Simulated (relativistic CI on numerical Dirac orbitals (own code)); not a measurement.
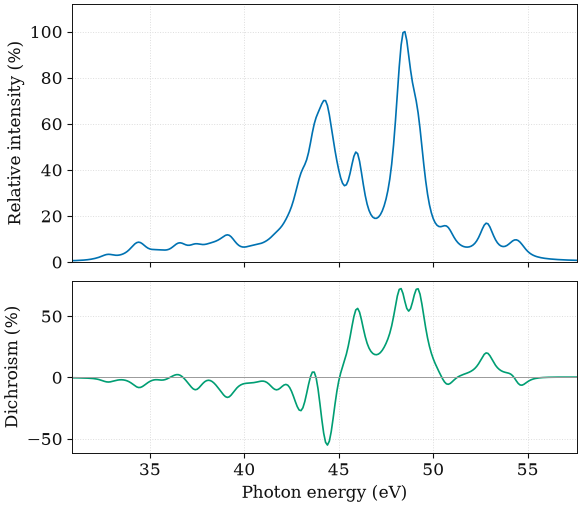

Computed core-level spectrum (absorption) of an ion of charge +2 in a field of Oh symmetry with 10Dq = 31,850 cm⁻¹. Multiplet model: relativistic Dirac–Coulomb–Breit theory, one configuration a step, Slater integrals scaled by 0.9, 80 K, Voigt broadening (Lorentzian 0.8 eV, Gaussian 0.3 eV full widths), computed with a radial Dirac CI code. Dichroism is for the ground state at zero temperature, magnetised by an exchange field of 10 meV on Sz.

Which element and which edge or line is it?

Answer. M₂,₃ X-ray absorption of Ti²⁺, initial configuration [Ar] 3d². The main maxima lie at 34.4 eV (9), 36.6 eV (8), 39.1 eV (12), 44.2 eV (70), 45.9 eV (48), 48.5 eV (100), 52.8 eV (17) and 54.4 eV (10), heights in % of the largest; the centroid is at 45.8 eV. The ground state has S = 1.00. The circular dichroism (Δm = −1 less Δm = +1) is largest at 48.3 eV, 72 % of the isotropic maximum. The magnetised ground state has ⟨Lz⟩ = 1.23 and ⟨Sz⟩ = −1.00.

Note: free-ion energies, so absolute edge positions are off by a few eV from solids; core and valence shell share one n, so the strongest features autoionise and are far broader and can lie several eV off in experiment.
